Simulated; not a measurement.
C$_{2}$H$_{5}$FOSi: molecular dynamics (part 1 of 3)

System: C$_{2}$H$_{5}$FOSi.
Method: RKS PBE-D4/def2-SVP.

It belongs to a series of runs on one base structure; here: dynamics from the highest image of the converged band.

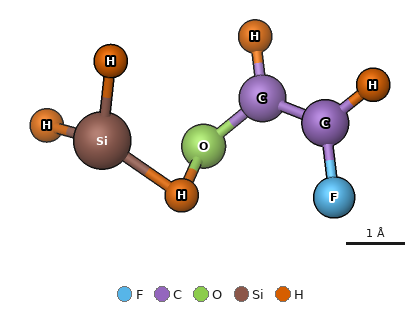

The starting structure (ball-and-stick view, seen at a tilt).

Input
```yaml
crystal:
  periodic: [false, false, false]
  atoms:
    - { symbol: F, position_ang: [-1.49619, 1.939096, -0.271362] }
    - { symbol: C, position_ang: [-1.06868, 1.267427, 0.810359] }
    - { symbol: C, position_ang: [-0.555036, 0.026075, 0.721067] }
    - { symbol: O, position_ang: [-0.45052, -0.667204, -0.458804] }
    - { symbol: Si, position_ang: [1.369272, -0.897594, -1.272858] }
    - { symbol: H, position_ang: [-1.17894, 1.81018, 1.761574] }
    - { symbol: H, position_ang: [-0.171207, -0.491519, 1.616837] }
    - { symbol: H, position_ang: [1.438939, -2.409054, -1.413394] }
    - { symbol: H, position_ang: [2.225908, -0.630325, -0.044599] }
    - { symbol: H, position_ang: [-0.030347, 0.001718, -1.445917] }
basis:
  gaussian: { orbitals: def2-SVP }
hamiltonian:
  xc: pbe
  dispersion: d4
md:
  timestep: 0.5
  n_steps: 200
  ensemble: nve
  temperature: 100.0
  initial_velocities: maxwell_boltzmann
  seed: 5953
```

Launched with:
```bash
dft run input.yaml --threads 2 --pin off --max-ram 3072MiB --backend cpu --events-out ev --progress --plain --runs-dir out
```

Log
```
Engine: dft, aarch64-unknown-linux-gnu
Functional definition: PBE
  parameter kappa = 0.804
  parameter beta = 0.06672455060314922
  exchange = pbe_x(kappa = kappa, mu = beta*pi^2/3)
  correlation = pbe_c(beta = beta)
1093 factors; their error is unknown
mean field evaluation 1: about -14768.9100 eV, gradient 4.7e1 eV
mean field evaluation 2: about -14739.9952 eV, gradient 1.2e2 eV
mean field evaluation 4: about -14773.9502 eV, gradient 1.2e1 eV
mean field evaluation 8: about -14774.2572 eV, gradient 2.4e-1 eV
mean field evaluation 16: about -14774.1813 eV, gradient 1.5e-3 eV
mean field -14774.18127054 eV, -542.9411473925 hartree, gradient 5.7e-5 eV, S^2 0.000000; 0 other end points of the search recorded, 0 dependent functions left out
the calculation of the forces begins
reference -14774.18130339 eV, -542.9411485997 hartree; 24, 24 occupied and 75, 75 virtual orbitals, 1093 factors
md step     0: t =     0.00 fs  T =   100.0 K  F+E_penalty+E_count = -14774.36920455 eV  E_kin = 0.103408 eV  conserved = -14774.26579656 eV  (29 SCF iters)
these checks for a lower state are left out or cut short: starts, cluster_reference, orbital_swaps, neighbouring_geometries, increment
1093 factors; their error is unknown
mean field -14774.18036674 eV, -542.9411141787 hartree, gradient 7.3e-6 eV, S^2 0.000000; 0 other end points of the search recorded, 0 dependent functions left out
the calculation of the forces begins
reference -14774.18039960 eV, -542.9411153860 hartree; 24, 24 occupied and 75, 75 virtual orbitals, 1093 factors
md step     1: t =     0.50 fs  T =    98.8 K  F+E_penalty+E_count = -14774.36792571 eV  E_kin = 0.102141 eV  conserved = -14774.26578492 eV  (35 SCF iters)
[... from here on the SCF iterations and repeated set-up lines of each step are left out, up to the last step ...]
md step     2: t =     1.00 fs  T =    95.8 K  F+E_penalty+E_count = -14774.36479887 eV  E_kin = 0.099047 eV  conserved = -14774.26575138 eV  (34 SCF iters)
md step     3: t =     1.50 fs  T =    91.5 K  F+E_penalty+E_count = -14774.36037002 eV  E_kin = 0.094669 eV  conserved = -14774.26570067 eV  (34 SCF iters)
md step     4: t =     2.00 fs  T =    86.9 K  F+E_penalty+E_count = -14774.35545650 eV  E_kin = 0.089817 eV  conserved = -14774.26563982 eV  (35 SCF iters)
md step     5: t =     2.50 fs  T =    82.6 K  F+E_penalty+E_count = -14774.35103358 eV  E_kin = 0.085457 eV  conserved = -14774.26557638 eV  (35 SCF iters)
md step     6: t =     3.00 fs  T =    79.9 K  F+E_penalty+E_count = -14774.34811681 eV  E_kin = 0.082600 eV  conserved = -14774.26551667 eV  (35 SCF iters)
md step     7: t =     3.50 fs  T =    79.5 K  F+E_penalty+E_count = -14774.34766381 eV  E_kin = 0.082199 eV  conserved = -14774.26546455 eV  (35 SCF iters)
md step     8: t =     4.00 fs  T =    82.3 K  F+E_penalty+E_count = -14774.35051281 eV  E_kin = 0.085092 eV  conserved = -14774.26542120 eV  (34 SCF iters)
md step     9: t =     4.50 fs  T =    88.9 K  F+E_penalty+E_count = -14774.35736550 eV  E_kin = 0.091981 eV  conserved = -14774.26538496 eV  (34 SCF iters)
md step    10: t =     5.00 fs  T =   100.1 K  F+E_penalty+E_count = -14774.36881297 eV  E_kin = 0.103460 eV  conserved = -14774.26535276 eV  (34 SCF iters)
md step    11: t =     5.50 fs  T =   116.1 K  F+E_penalty+E_count = -14774.38538980 eV  E_kin = 0.120069 eV  conserved = -14774.26532058 eV  (34 SCF iters)
md step    12: t =     6.00 fs  T =   137.7 K  F+E_penalty+E_count = -14774.40763779 eV  E_kin = 0.142352 eV  conserved = -14774.26528581 eV  (35 SCF iters)
md step    13: t =     6.50 fs  T =   165.3 K  F+E_penalty+E_count = -14774.43615210 eV  E_kin = 0.170904 eV  conserved = -14774.26524795 eV  (34 SCF iters)
md step    14: t =     7.00 fs  T =   199.6 K  F+E_penalty+E_count = -14774.47159369 eV  E_kin = 0.206385 eV  conserved = -14774.26520917 eV  (34 SCF iters)
md step    15: t =     7.50 fs  T =   241.3 K  F+E_penalty+E_count = -14774.51466278 eV  E_kin = 0.249489 eV  conserved = -14774.26517334 eV  (33 SCF iters)
md step    16: t =     8.00 fs  T =   291.0 K  F+E_penalty+E_count = -14774.56604697 eV  E_kin = 0.300903 eV  conserved = -14774.26514421 eV  (33 SCF iters)
md step    17: t =     8.50 fs  T =   349.3 K  F+E_penalty+E_count = -14774.62636798 eV  E_kin = 0.361243 eV  conserved = -14774.26512537 eV  (31 SCF iters)
md step    18: t =     9.00 fs  T =   416.8 K  F+E_penalty+E_count = -14774.69614057 eV  E_kin = 0.431023 eV  conserved = -14774.26511739 eV  (34 SCF iters)
md step    19: t =     9.50 fs  T =   493.8 K  F+E_penalty+E_count = -14774.77575951 eV  E_kin = 0.510636 eV  conserved = -14774.26512321 eV  (35 SCF iters, 3 dispersion substeps)
md step    20: t =    10.00 fs  T =   580.6 K  F+E_penalty+E_count = -14774.86548526 eV  E_kin = 0.600342 eV  conserved = -14774.26514300 eV  (34 SCF iters, 3 dispersion substeps)
md step    21: t =    10.50 fs  T =   677.2 K  F+E_penalty+E_count = -14774.96543039 eV  E_kin = 0.700251 eV  conserved = -14774.26517978 eV  (34 SCF iters, 3 dispersion substeps)
md step    22: t =    11.00 fs  T =   783.6 K  F+E_penalty+E_count = -14775.07551003 eV  E_kin = 0.810270 eV  conserved = -14774.26523985 eV  (34 SCF iters, 3 dispersion substeps)
md step    23: t =    11.50 fs  T =   899.4 K  F+E_penalty+E_count = -14775.19534883 eV  E_kin = 0.930017 eV  conserved = -14774.26533173 eV  (33 SCF iters, 3 dispersion substeps)
md step    24: t =    12.00 fs  T =  1023.8 K  F+E_penalty+E_count = -14775.32415326 eV  E_kin = 1.058689 eV  conserved = -14774.26546442 eV  (33 SCF iters, 3 dispersion substeps)
md step    25: t =    12.50 fs  T =  1155.5 K  F+E_penalty+E_count = -14775.46056839 eV  E_kin = 1.194920 eV  conserved = -14774.26564823 eV  (33 SCF iters, 3 dispersion substeps)
md step    26: t =    13.00 fs  T =  1292.6 K  F+E_penalty+E_count = -14775.60253841 eV  E_kin = 1.336651 eV  conserved = -14774.26588785 eV  (31 SCF iters, 3 dispersion substeps)
md step    27: t =    13.50 fs  T =  1432.2 K  F+E_penalty+E_count = -14775.74723660 eV  E_kin = 1.481056 eV  conserved = -14774.26618104 eV  (32 SCF iters, 3 dispersion substeps)
md step    28: t =    14.00 fs  T =  1571.0 K  F+E_penalty+E_count = -14775.89109825 eV  E_kin = 1.624581 eV  conserved = -14774.26651694 eV  (31 SCF iters, 3 dispersion substeps)
md step    29: t =    14.50 fs  T =  1705.0 K  F+E_penalty+E_count = -14776.02998667 eV  E_kin = 1.763114 eV  conserved = -14774.26687261 eV  (30 SCF iters, 3 dispersion substeps)
md step    30: t =    15.00 fs  T =  1829.9 K  F+E_penalty+E_count = -14776.15950766 eV  E_kin = 1.892287 eV  conserved = -14774.26722057 eV  (31 SCF iters, 3 dispersion substeps)
md step    31: t =    15.50 fs  T =  1941.7 K  F+E_penalty+E_count = -14776.27540197 eV  E_kin = 2.007872 eV  conserved = -14774.26753021 eV  (31 SCF iters, 3 dispersion substeps)
md step    32: t =    16.00 fs  T =  2036.8 K  F+E_penalty+E_count = -14776.37396459 eV  E_kin = 2.106188 eV  conserved = -14774.26777619 eV  (32 SCF iters, 3 dispersion substeps)
md step    33: t =    16.50 fs  T =  2112.5 K  F+E_penalty+E_count = -14776.45239693 eV  E_kin = 2.184454 eV  conserved = -14774.26794314 eV  (31 SCF iters, 3 dispersion substeps)
md step    34: t =    17.00 fs  T =  2167.1 K  F+E_penalty+E_count = -14776.50902324 eV  E_kin = 2.241000 eV  conserved = -14774.26802347 eV  (31 SCF iters, 3 dispersion substeps)
md step    35: t =    17.50 fs  T =  2200.3 K  F+E_penalty+E_count = -14776.54335938 eV  E_kin = 2.275337 eV  conserved = -14774.26802229 eV  (32 SCF iters, 3 dispersion substeps)
md step    36: t =    18.00 fs  T =  2212.6 K  F+E_penalty+E_count = -14776.55601012 eV  E_kin = 2.288055 eV  conserved = -14774.26795520 eV  (33 SCF iters, 3 dispersion substeps)
md step    37: t =    18.50 fs  T =  2205.4 K  F+E_penalty+E_count = -14776.54842415 eV  E_kin = 2.280583 eV  conserved = -14774.26784120 eV  (29 SCF iters, 3 dispersion substeps)
md step    38: t =    19.00 fs  T =  2180.6 K  F+E_penalty+E_count = -14776.52259335 eV  E_kin = 2.254897 eV  conserved = -14774.26769676 eV  (32 SCF iters, 3 dispersion substeps)
md step    39: t =    19.50 fs  T =  2140.3 K  F+E_penalty+E_count = -14776.48078590 eV  E_kin = 2.213249 eV  conserved = -14774.26753665 eV  (32 SCF iters, 3 dispersion substeps)
md step    40: t =    20.00 fs  T =  2086.9 K  F+E_penalty+E_count = -14776.42535499 eV  E_kin = 2.157984 eV  conserved = -14774.26737082 eV  (32 SCF iters, 3 dispersion substeps)
md step    41: t =    20.50 fs  T =  2022.5 K  F+E_penalty+E_count = -14776.35864373 eV  E_kin = 2.091439 eV  conserved = -14774.26720475 eV  (31 SCF iters, 3 dispersion substeps)
md step    42: t =    21.00 fs  T =  1949.5 K  F+E_penalty+E_count = -14776.28294183 eV  E_kin = 2.015900 eV  conserved = -14774.26704192 eV  (31 SCF iters, 3 dispersion substeps)
md step    43: t =    21.50 fs  T =  1869.9 K  F+E_penalty+E_count = -14776.20046173 eV  E_kin = 1.933577 eV  conserved = -14774.26688501 eV  (31 SCF iters, 3 dispersion substeps)
md step    44: t =    22.00 fs  T =  1785.7 K  F+E_penalty+E_count = -14776.11333617 eV  E_kin = 1.846600 eV  conserved = -14774.26673597 eV  (31 SCF iters, 3 dispersion substeps)
md step    45: t =    22.50 fs  T =  1699.1 K  F+E_penalty+E_count = -14776.02361402 eV  E_kin = 1.757015 eV  conserved = -14774.26659880 eV  (31 SCF iters, 3 dispersion substeps)
md step    46: t =    23.00 fs  T =  1611.8 K  F+E_penalty+E_count = -14775.93321279 eV  E_kin = 1.666735 eV  conserved = -14774.26647755 eV  (31 SCF iters, 3 dispersion substeps)
md step    47: t =    23.50 fs  T =  1525.5 K  F+E_penalty+E_count = -14775.84384911 eV  E_kin = 1.577474 eV  conserved = -14774.26637471 eV  (32 SCF iters, 3 dispersion substeps)
md step    48: t =    24.00 fs  T =  1441.6 K  F+E_penalty+E_count = -14775.75698661 eV  E_kin = 1.490698 eV  conserved = -14774.26628883 eV  (32 SCF iters, 3 dispersion substeps)
md step    49: t =    24.50 fs  T =  1361.2 K  F+E_penalty+E_count = -14775.67382948 eV  E_kin = 1.407610 eV  conserved = -14774.26621904 eV  (32 SCF iters, 3 dispersion substeps)
md step    50: t =    25.00 fs  T =  1285.4 K  F+E_penalty+E_count = -14775.59534729 eV  E_kin = 1.329187 eV  conserved = -14774.26616022 eV  (32 SCF iters, 3 dispersion substeps)
md step    51: t =    25.50 fs  T =  1214.8 K  F+E_penalty+E_count = -14775.52234084 eV  E_kin = 1.256234 eV  conserved = -14774.26610647 eV  (32 SCF iters, 3 dispersion substeps)
md step    52: t =    26.00 fs  T =  1150.3 K  F+E_penalty+E_count = -14775.45552949 eV  E_kin = 1.189478 eV  conserved = -14774.26605155 eV  (33 SCF iters, 3 dispersion substeps)
md step    53: t =    26.50 fs  T =  1092.4 K  F+E_penalty+E_count = -14775.39565819 eV  E_kin = 1.129667 eV  conserved = -14774.26599088 eV  (33 SCF iters, 3 dispersion substeps)
md step    54: t =    27.00 fs  T =  1042.2 K  F+E_penalty+E_count = -14775.34361705 eV  E_kin = 1.077694 eV  conserved = -14774.26592346 eV  (33 SCF iters, 3 dispersion substeps)
md step    55: t =    27.50 fs  T =  1000.6 K  F+E_penalty+E_count = -14775.30053758 eV  E_kin = 1.034682 eV  conserved = -14774.26585590 eV  (33 SCF iters, 3 dispersion substeps)
md step    56: t =    28.00 fs  T =   968.9 K  F+E_penalty+E_count = -14775.26773590 eV  E_kin = 1.001930 eV  conserved = -14774.26580635 eV  (31 SCF iters, 3 dispersion substeps)
md step    57: t =    28.50 fs  T =   948.2 K  F+E_penalty+E_count = -14775.24634720 eV  E_kin = 0.980546 eV  conserved = -14774.26580157 eV  (33 SCF iters, 3 dispersion substeps)
md step    58: t =    29.00 fs  T =   938.9 K  F+E_penalty+E_count = -14775.23673467 eV  E_kin = 0.970867 eV  conserved = -14774.26586749 eV  (33 SCF iters, 3 dispersion substeps)
md step    59: t =    29.50 fs  T =   940.0 K  F+E_penalty+E_count = -14775.23802154 eV  E_kin = 0.971999 eV  conserved = -14774.26602211 eV  (33 SCF iters, 3 dispersion substeps)
md step    60: t =    30.00 fs  T =   949.3 K  F+E_penalty+E_count = -14775.24793958 eV  E_kin = 0.981667 eV  conserved = -14774.26627284 eV  (32 SCF iters, 3 dispersion substeps)
md step    61: t =    30.50 fs  T =   963.4 K  F+E_penalty+E_count = -14775.26289074 eV  E_kin = 0.996277 eV  conserved = -14774.26661391 eV  (32 SCF iters, 3 dispersion substeps)
md step    62: t =    31.00 fs  T =   977.8 K  F+E_penalty+E_count = -14775.27815739 eV  E_kin = 1.011139 eV  conserved = -14774.26701791 eV  (33 SCF iters, 3 dispersion substeps)
md step    63: t =    31.50 fs  T =   987.3 K  F+E_penalty+E_count = -14775.28839336 eV  E_kin = 1.020971 eV  conserved = -14774.26742284 eV  (33 SCF iters, 3 dispersion substeps)
md step    64: t =    32.00 fs  T =   987.2 K  F+E_penalty+E_count = -14775.28859961 eV  E_kin = 1.020874 eV  conserved = -14774.26772512 eV  (33 SCF iters, 3 dispersion substeps)
md step    65: t =    32.50 fs  T =   974.7 K  F+E_penalty+E_count = -14775.27567269 eV  E_kin = 1.007881 eV  conserved = -14774.26779205 eV  (31 SCF iters, 3 dispersion substeps)
md step    66: t =    33.00 fs  T =   950.4 K  F+E_penalty+E_count = -14775.25030588 eV  E_kin = 0.982800 eV  conserved = -14774.26750544 eV  (31 SCF iters, 3 dispersion substeps)
md step    67: t =    33.50 fs  T =   920.3 K  F+E_penalty+E_count = -14775.21854255 eV  E_kin = 0.951697 eV  conserved = -14774.26684509 eV  (31 SCF iters, 3 dispersion substeps)
md step    68: t =    34.00 fs  T =   895.3 K  F+E_penalty+E_count = -14775.19177418 eV  E_kin = 0.925802 eV  conserved = -14774.26597255 eV  (31 SCF iters, 3 dispersion substeps)
md step    69: t =    34.50 fs  T =   888.5 K  F+E_penalty+E_count = -14775.18405975 eV  E_kin = 0.918829 eV  conserved = -14774.26523035 eV  (30 SCF iters, 3 dispersion substeps)
md step    70: t =    35.00 fs  T =   910.9 K  F+E_penalty+E_count = -14775.20692174 eV  E_kin = 0.941923 eV  conserved = -14774.26499827 eV  (32 SCF iters, 3 dispersion substeps)
md step    71: t =    35.50 fs  T =   965.5 K  F+E_penalty+E_count = -14775.26382164 eV  E_kin = 0.998363 eV  conserved = -14774.26545873 eV  (33 SCF iters, 3 dispersion substeps)
md step    72: t =    36.00 fs  T =  1045.5 K  F+E_penalty+E_count = -14775.34762651 eV  E_kin = 1.081166 eV  conserved = -14774.26646078 eV  (33 SCF iters, 3 dispersion substeps)
md step    73: t =    36.50 fs  T =  1136.6 K  F+E_penalty+E_count = -14775.44291055 eV  E_kin = 1.175298 eV  conserved = -14774.26761212 eV  (32 SCF iters, 3 dispersion substeps)
md step    74: t =    37.00 fs  T =  1221.6 K  F+E_penalty+E_count = -14775.53175527 eV  E_kin = 1.263238 eV  conserved = -14774.26851692 eV  (32 SCF iters, 3 dispersion substeps)
md step    75: t =    37.50 fs  T =  1286.8 K  F+E_penalty+E_count = -14775.59965469 eV  E_kin = 1.330690 eV  conserved = -14774.26896495 eV  (31 SCF iters, 3 dispersion substeps)
md step    76: t =    38.00 fs  T =  1324.7 K  F+E_penalty+E_count = -14775.63879325 eV  E_kin = 1.369832 eV  conserved = -14774.26896143 eV  (29 SCF iters, 3 dispersion substeps)
md step    77: t =    38.50 fs  T =  1334.1 K  F+E_penalty+E_count = -14775.64817308 eV  E_kin = 1.379532 eV  conserved = -14774.26864151 eV  (31 SCF iters, 3 dispersion substeps)
md step    78: t =    39.00 fs  T =  1318.6 K  F+E_penalty+E_count = -14775.63174989 eV  E_kin = 1.363580 eV  conserved = -14774.26817008 eV  (31 SCF iters, 3 dispersion substeps)
md step    79: t =    39.50 fs  T =  1284.6 K  F+E_penalty+E_count = -14775.59604668 eV  E_kin = 1.328368 eV  conserved = -14774.26767846 eV  (31 SCF iters, 3 dispersion substeps)
md step    80: t =    40.00 fs  T =  1238.7 K  F+E_penalty+E_count = -14775.54819568 eV  E_kin = 1.280953 eV  conserved = -14774.26724317 eV  (31 SCF iters, 3 dispersion substeps)
md step    81: t =    40.50 fs  T =  1187.4 K  F+E_penalty+E_count = -14775.49473371 eV  E_kin = 1.227839 eV  conserved = -14774.26689511 eV  (31 SCF iters, 3 dispersion substeps)
md step    82: t =    41.00 fs  T =  1135.7 K  F+E_penalty+E_count = -14775.44104061 eV  E_kin = 1.174410 eV  conserved = -14774.26663015 eV  (31 SCF iters, 3 dispersion substeps)
md step    83: t =    41.50 fs  T =  1087.8 K  F+E_penalty+E_count = -14775.39124799 eV  E_kin = 1.124825 eV  conserved = -14774.26642313 eV  (31 SCF iters, 3 dispersion substeps)
md step    84: t =    42.00 fs  T =  1046.6 K  F+E_penalty+E_count = -14775.34851834 eV  E_kin = 1.082281 eV  conserved = -14774.26623744 eV  (31 SCF iters, 3 dispersion substeps)
md step    85: t =    42.50 fs  T =  1015.0 K  F+E_penalty+E_count = -14775.31566956 eV  E_kin = 1.049635 eV  conserved = -14774.26603420 eV  (31 SCF iters, 3 dispersion substeps)
md step    86: t =    43.00 fs  T =   996.2 K  F+E_penalty+E_count = -14775.29593771 eV  E_kin = 1.030146 eV  conserved = -14774.26579128 eV  (31 SCF iters, 3 dispersion substeps)
md step    87: t =    43.50 fs  T =   994.0 K  F+E_penalty+E_count = -14775.29336142 eV  E_kin = 1.027847 eV  conserved = -14774.26551418 eV  (31 SCF iters, 3 dispersion substeps)
md step    88: t =    44.00 fs  T =  1012.8 K  F+E_penalty+E_count = -14775.31256698 eV  E_kin = 1.047332 eV  conserved = -14774.26523476 eV  (31 SCF iters, 3 dispersion substeps)
md step    89: t =    44.50 fs  T =  1057.1 K  F+E_penalty+E_count = -14775.35810742 eV  E_kin = 1.093095 eV  conserved = -14774.26501252 eV  (32 SCF iters, 3 dispersion substeps)
md step    90: t =    45.00 fs  T =  1130.0 K  F+E_penalty+E_count = -14775.43345897 eV  E_kin = 1.168535 eV  conserved = -14774.26492409 eV  (32 SCF iters, 3 dispersion substeps)
```

The PBE-D4/def2-SVP dynamics run behind this (10 atoms in its input) took 4.4 min on 2 threads of Arm Neoverse V2, with a peak memory of 0.12 GiB. The host was shared with other jobs. The program was a development build.
